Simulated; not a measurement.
# Infrared and Raman spectrum of MoS₂ from first principles

A single layer of MoS₂ with a hexagonal cell, 3.1 Å from its lowest to its highest nuclei, a = 3.141 Å in the plane. The modes were computed with PBEsol by linear response (a plane-wave cutoff of 420 eV and 12 × 12 × 1 k-points). Each line is drawn with a width of 10 cm⁻¹, chosen for the plot; the lines are those of transverse modes.

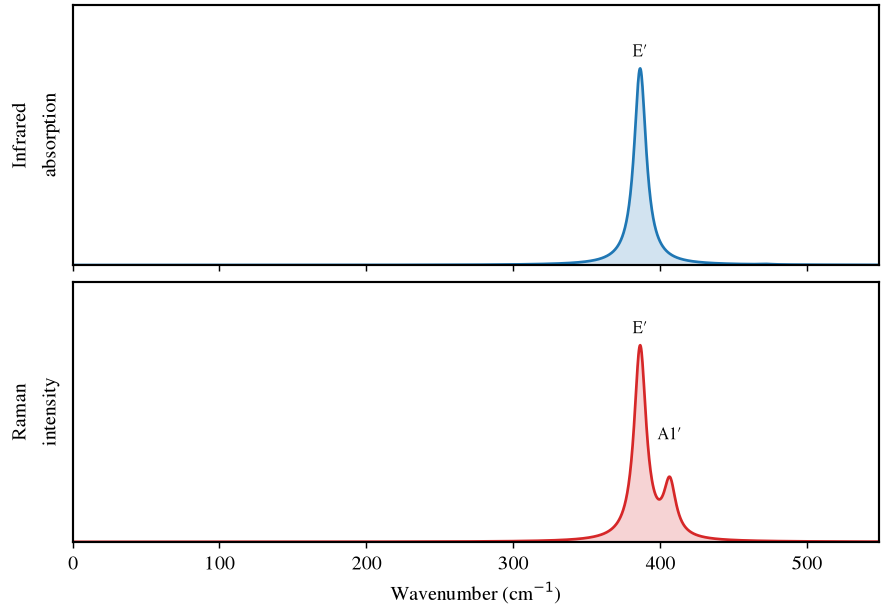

Of the 9 modes at the zone centre three are acoustic. The other 6 lie at four frequencies. Only the E′ mode at 386.5 cm⁻¹ shows in the infrared spectrum. In the Raman spectrum the E′ mode at 386.5 cm⁻¹ stands out. The crystal lacks a centre of inversion, which lets a mode appear in both spectra: 387 cm⁻¹. The mode at 286 cm⁻¹ has next to no strength in either spectrum.

| frequency (cm⁻¹) | modes | symmetry | infrared (strongest = 100) | Raman (strongest = 100) |
| --- | --- | --- | --- | --- |
| 285.7 | 2 | E″ | 0 | 0 |
| 386.5 | 2 | E′ | 100 | 100 |
| 406.7 | 1 | A1′ | 0 | 28 |
| 472.2 | 1 | A2″ | 0.3 | 0 |

Cost of the run (DFPT phonons and Raman tensors, PBEsol, MoS2, 3 atoms, k-mesh 12×12×1, cutoff 420 eV): 4.1 min of wall time on 8 threads of Arm Neoverse N1, shared host.
